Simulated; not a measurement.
U⁸⁹⁺ (Z = 92, 3 electrons); electrons: [He] 2s1. Theory: Dirac Kohn-Sham, PBE, spin-unpolarised, spherical densities, point nucleus (computed with the in-house radial solver).

Wanted: the large and small radial components of the 1s1/2 spinor.

The spinor has κ = −1: the large component has l = 0 and 0 radial nodes, the small one has l = 1. The small component carries 13 % of the norm; ⟨r⟩ = 0.0136 bohr and the eigenvalue is −129.0 keV.

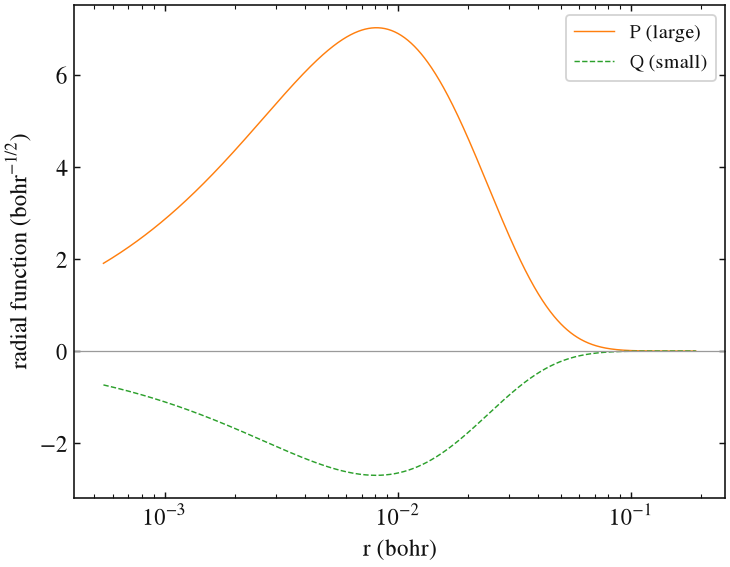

The run behind this took 0.02 s of wall time on one thread (processor not recorded).
